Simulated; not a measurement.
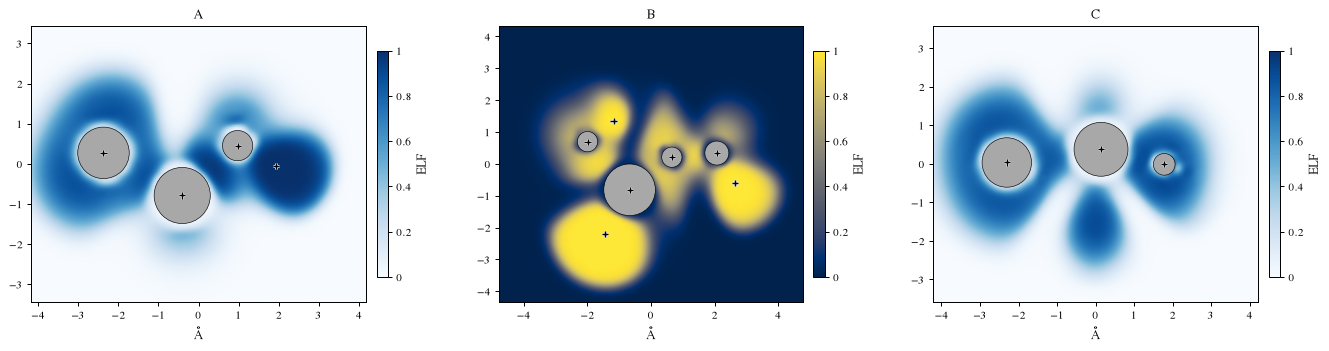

The ELF of 3 systems, each on a plane through atoms (crosses mark nuclei in the plane; grey discs cover the cores).

These are results of an electronic-structure code, RKS PBE0-D4/def2-TZVPP, not measurements.

System 1: BrH$_{5}$O$_{2}$Si, the plane of atoms Br2, Si1 and O5. A transition-state structure; geometry: PBE0-D4/def2-TZVP.

```xyz
9

Si   -0.5097   -0.2693    0.2338
Br    0.5022   -2.4425   -0.3562
H    -1.7420   -0.7286   -0.4487
H    -0.2975   -0.5281    1.6678
O    -0.7900    1.3934    0.2005
H     1.8263   -0.4666   -0.4321
O     1.1690    0.2523   -0.4725
H    -1.6326    1.6549   -0.1695
H     1.4743    1.1346   -0.2232
```

System 2: CH$_{5}$BrSi···H$_{2}$, the plane of atoms Si1, C5 and H8. The reactant side of a reaction path; geometry: PBE0-D4/def2-TZVP.

```xyz
10

Si   -0.8827   -0.6555   -0.1899
Br    0.3794   -1.6222   -1.7546
H    -1.9205   -1.6423    0.1949
H    -1.5256    0.5225   -0.8200
C     0.1791   -0.1728    1.2557
H     1.3072    1.5446   -1.8077
H     1.2832    2.2418   -1.5407
H    -0.4355    0.2997    2.0271
H     0.6641   -1.0498    1.6884
H     0.9513    0.5340    0.9468
```

System 3: CH$_{7}$AlN$_{2}$, the plane of atoms Al1, N3 and C4. The product side of a reaction path; geometry: PBE0-D4/def2-TZVP.

| atom | x (Å) | y (Å) | z (Å) |
| --- | --- | --- | --- |
| Al | -0.0965 | -0.7395 | 0.9759 |
| N | 1.6825 | -1.1287 | 0.1296 |
| N | -0.4949 | 0.4298 | -0.1579 |
| C | -1.4439 | 1.3807 | -0.6153 |
| H | 1.4406 | -0.4075 | -0.5725 |
| H | -0.3040 | -1.6561 | 2.2510 |
| H | 2.5317 | -0.8721 | 0.6203 |
| H | 1.8315 | -2.0240 | -0.3219 |
| H | -1.7607 | 1.1705 | -1.6493 |
| H | -2.3680 | 1.4500 | -0.0202 |
| H | -1.0186 | 2.3968 | -0.6396 |

Match each panel to its system.

Answer. Panel A is system 2, CH$_{5}$BrSi···H$_{2}$: the plane holds Si, Br, C and H. C–Si (1.86 Å): the ELF peaks at about 0.95 between the atoms (localised, covalent bonding). Panel B is system 3, CH$_{7}$AlN$_{2}$: the plane holds Al, N, C and H. C–N (1.42 Å): the ELF peaks at about 0.90 between the atoms, as expected for a shared electron pair. Panel C is system 1, BrH$_{5}$O$_{2}$Si: the plane holds Si, Br and O. Si–O (1.69 Å): the ELF peaks at about 0.90 between the atoms (a polar covalent bond).

Timing: 3 timed runs behind this (PBE0-D4/def2-TZVPP; inputs of 9 to 11 atoms) took 2 to 2.7 s of wall time each, on 4 threads of Arm Neoverse V1 or Arm Neoverse V2. Launch command: `dft run in.yaml --threads 4 --pin off --events-out ev --progress --plain --max-ram 9574MiB`. The hosts were shared, so the times are rough. The program was a development build.
